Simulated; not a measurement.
**Single-point calculation of Ti₂H**

System: Ti₂H (6 atoms in the cell).
Method: DFT PBE, scalar-relativistic, plane waves, PAW, no spin polarisation.

The structure was made by swapping elements on the sites of another compound; it need not be a known phase. It belongs to a series of runs on one base structure; here: the structure that the rattled 2H molybdenite type (P6_3/mmc, No. 194) fell into. Figures and captions count atoms from 1; the log counts them from 0 in places.

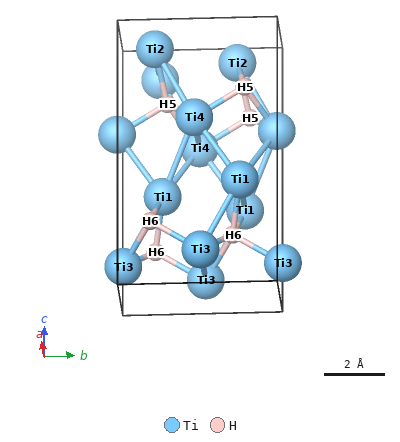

**Figure 1.** The structure (ball-and-stick view of the cell 2 times as large as that of the calculation, set on its symmetry axes, seen at an oblique angle; atoms are numbered from 1 in the order of the input).

**The input**
```yaml
crystal:
  lattice:
    - [1.4086862772, -2.6866613654, 0.0]
    - [1.4086862772, 2.6866613654, 0.0]
    - [0.0, 0.0, 9.5621013093]
  atoms:
    - { symbol: Ti, position: [0.234053111, 0.765946889, 0.6131709376] }
    - { symbol: Ti, position: [0.765946889, 0.234053111, 0.1131709376] }
    - { symbol: Ti, position: [0.4806766897, 0.5193233103, 0.8740973087] }
    - { symbol: Ti, position: [0.5193233103, 0.4806766897, 0.3740973087] }
    - { symbol: H, position: [0.204722937, 0.795277063, 0.2627376237] }
    - { symbol: H, position: [0.795277063, 0.204722937, 0.7627376237] }
basis:
  ecutwfc: 420
kpoints:
  mp_grid: { grid: [8, 8, 2] }
hamiltonian:
  xc: pbe
scf:
  occupations: { method: gaussian, width: 0.1 }
  lower_state_search: "off"
output:
  forces: true
  stress: true
  eigenvalues: true
```

Launch command:
```bash
dft run input.yaml --threads 1 --pin off --max-ram 2560MiB --backend cpu --events-out ev --progress --plain --runs-dir out
```

**Log**
```
Engine: dft, aarch64-unknown-linux-gnu
Pseudopotentials: kind: paw
Pseudopotential: Ti, paw, valence charge 12, recommended cutoff 420 eV (normal), Ti.paw
Pseudopotential: H, paw, valence charge 1, recommended cutoff 420 eV (normal), H.paw
Functional definition: PBE
  parameter kappa = 0.804
  parameter beta = 0.06672455060314922
  exchange = pbe_x(kappa = kappa, mu = beta*pi^2/3)
  correlation = pbe_c(beta = beta)
Crystal: 6 atoms, lattice volume = 72.379 Å³
Basis set: ecut = 420 eV, 1403 PW (Γ), exchange–correlation on 48×48×128 points (8 copies of the dense FFT grid, shifted against one another)
Bands: 31, of which v1, the nominal top of the filled ones, is band 25 counted from 1 (24 counted from 0)
Symmetry: 4 space group operations
Space group: Cmc21 (ITA 36), of the structure as read, at distance tolerance 4.2e-5 Å
k-points: 42 of 128
Non-local potential: Ti, projectors of the file, l = 0: 3, l = 1: 2, l = 2: 3, l = 3: 1
Non-local potential: H, projectors of the file, l = 0: 2, l = 1: 1
PAW form: soft (Blöchl's): semilocal exchange-correlation on the pseudo side does not see the compensation charge
PAW one-centre angular grid: Ti, 590 points (default); XC on 64 Gauss nodes
PAW one-centre angular grid: H, 110 points (default); XC on 64 Gauss nodes
Initial density: superposition of atomic densities (neutral atoms: chi_scale 0, normalization atom), corrected by the library's trained network
Initial wavefunctions: pseudopotential atomic-orbital guess
Functional: x = pbe(κ = 0.804, μ = 0.2195149727645171), c = pbe(β = 0.06672455060314922)
SCF iter   1: F=—  HF=-10031.561065 eV  |F-HF|=—  |Δ(HF+E_count)|=         —  Δρ=9.71e-3  dr2=1.30e-1  ethr=1.77e-3  ⟨swp⟩=4.2  Hψ=5025  notcnv=0
preconditioner: auto → Kerker (q_TF=auto, 2.565 Å⁻¹)  [metal: Δε(μ)=0.021 eV  Ē_g=3.482 eV  σ=0.100 eV  W_gap=0.12  n_scr=16 (ndim 8)  ℏωp=18.5 eV  f_vac=0.000  D(μ)=6.99/eV (n_scr^D=82)]
SCF iter   2: F=—  HF=-10031.551605 eV  |F-HF|=—  |Δ(HF+E_count)|=   9.46e-3  Δρ=4.01e-3  dr2=2.15e-2  ethr=2.61e-4  ⟨swp⟩=1.0  Hψ=1638  notcnv=0
SCF iter   3: F=—  HF=-10031.550159 eV  |F-HF|=—  |Δ(HF+E_count)|=   1.45e-3  Δρ=7.34e-4  dr2=3.34e-4  ethr=4.30e-5  ⟨swp⟩=1.8  Hψ=1365  notcnv=0
SCF iter   4: F=—  HF=-10031.550159 eV  |F-HF|=—  |Δ(HF+E_count)|=   1.05e-8  Δρ=1.27e-4  dr2=1.22e-5  ethr=6.67e-7  ⟨swp⟩=2.2  Hψ=1632  notcnv=0
SCF iter   5: F=—  HF=-10031.550230 eV  |F-HF|=—  |Δ(HF+E_count)|=   7.08e-5  Δρ=3.31e-5  dr2=9.55e-7  ethr=2.44e-8  ⟨swp⟩=2.3  Hψ=1771  notcnv=0
SCF iter   6: F=-10031.550230 eV  HF=-10031.550230 eV  |F-HF|=1.51e-8  |Δ(HF+E_count)|=   2.93e-8  Δρ=8.74e-6  dr2=3.72e-8  ethr=2.00e-10  ⟨swp⟩=6.8  Hψ=5088  notcnv=0
SCF 1 converged in 6 iterations: F = -10031.550230 eV  dr2 = 3.72e-8
  greatest PAW one-centre occupation: 0.999 electrons in one spin orbital (limit 2), on the Ti atom at site 1 (counted from 0), in its partial waves of l = 0
SCF converged after 6 iterations
Free energy (F): -10031.550230 eV
Harris-Foulkes:  -10031.550230 eV  (|F-HF|=1.51e-8)
Internal energy: -10031.514754 eV  (E = F + TS)
E sigma→0 (E₀):  -10031.532492 eV
Entropy (-TS):   -0.035476 eV (-5.913 meV/atom)
Fermi energy:    13.189397 eV
--- Per-component energies (eV) ---
  E_band       = -628.474649
  E_kinetic    = 1120.100125
  E_local      = -3268.639587  (includes V_loc(G=0)·N_el)
  E_nonlocal   = 35.270968
  E_hartree    = 1341.816840
  E_xc         = -409.678317
  E_vxc        = -513.569401  (∫ρ·V_xc dr)
  E_paw        = -4191.767735  (= ΣΔE_a)
  E_vpaw       = -685.275471  (= ΣTr[D̂ρ^β])
  E_aug_tail   = -0.001941  (compensation charges beyond the density's cutoff)
  E_ewald      = -4658.615108
  E_smearing   = -0.035476  (= −TS)
  E_closure    = 0.000000  (closes the sum)
  Σ components = -10031.550230   (vs F -10031.550230, Δ=0.00e0)
--- Forces (eV/Å), atoms counted from 1 ---
  atom   1  Ti     0.00000000     0.01524520    -0.03391217
  atom   2  Ti     0.00000000    -0.01524520    -0.03391217
  atom   3  Ti     0.00000000     0.04026171     0.03407635
  atom   4  Ti     0.00000000    -0.04026171     0.03407635
  atom   5  H      0.00000000     0.03513240    -0.00015385
  atom   6  H      0.00000000    -0.03513240    -0.00015385
  max |Σ_I F_I| component: 2.07e-5 eV/Å
--- Stress (GPa, compression-positive) ---
        0.540398       0.000000       0.000000
        0.000000      -0.052014       0.000000
        0.000000       0.000000      -0.039886
  P = ⅓ Tr σ = 0.1495 GPa (1.495 kbar)
--- Band table (eV; the first three rows and the last of 42) ---
  k-point 0: bands = ["-43.5598", "-43.5159", "-43.4817", "-43.4372", "-20.1429", "-19.8589", "-19.7809", "-19.5889", "-19.5532", "-19.5145", "-19.4959", "-19.4932", "-19.4663", "-19.4626", "-19.4604", "-19.4599", "4.7575", "5.4209", "8.8193", "10.2933", "11.7096", "12.3858", "13.2226", "13.4022", "13.4686", "13.5409", "13.5864", "14.2440", "14.3652", "14.4330", "14.4971"]
  k-point 1: bands = ["-43.5437", "-43.5437", "-43.4537", "-43.4537", "-20.0510", "-20.0510", "-19.5895", "-19.5895", "-19.5694", "-19.5694", "-19.4946", "-19.4946", "-19.4730", "-19.4730", "-19.4612", "-19.4612", "5.0502", "5.0502", "9.5346", "9.5346", "12.0681", "12.0681", "13.2807", "13.2807", "13.4199", "13.4199", "14.1529", "14.1529", "14.3949", "14.3949", "14.5555"]
  k-point 2: bands = ["-43.5444", "-43.5027", "-43.4704", "-43.4282", "-20.1137", "-19.8532", "-19.7930", "-19.6203", "-19.5750", "-19.5629", "-19.5576", "-19.5474", "-19.5296", "-19.5157", "-19.4737", "-19.4679", "5.1049", "5.6701", "9.2187", "10.6017", "11.4734", "12.4926", "13.3006", "13.3162", "13.4925", "13.6025", "13.8247", "14.1471", "14.1582", "14.3108", "14.3333"]
  k-point 41: bands = ["-43.4609", "-43.4609", "-43.4362", "-43.4362", "-20.0433", "-20.0433", "-19.9688", "-19.9688", "-19.6840", "-19.6840", "-19.6210", "-19.6210", "-19.5867", "-19.5867", "-19.4978", "-19.4978", "7.0396", "7.0396", "10.6385", "10.6385", "11.7481", "11.7481", "12.1503", "12.1503", "12.7997", "12.7997", "13.5726", "13.5726", "14.4932", "14.4932", "16.1565"]
```

**Summary**

```json
{"quantity": "outcome", "value": "converged"}
{"quantity": "space group (tolerance 0.01 Å)", "value": "Cmc2₁ (36)"}
{"quantity": "electrons treated", "value": "50"}
{"quantity": "free energy", "value": "−10031.5502 eV"}
{"quantity": "Fermi energy", "value": "13.189 eV"}
{"quantity": "gap on the k-point mesh", "value": "none (metallic)"}
{"quantity": "pressure", "value": "0.15 GPa"}
{"quantity": "largest force (length of the vector)", "value": "0.053 eV/Å"}
{"quantity": "hardware", "value": "1 thread of Arm Neoverse V1, 24 GiB of memory available, shared host"}
{"quantity": "wall time", "value": "7.6 s"}
{"quantity": "peak memory", "value": "0.33 GiB"}
```
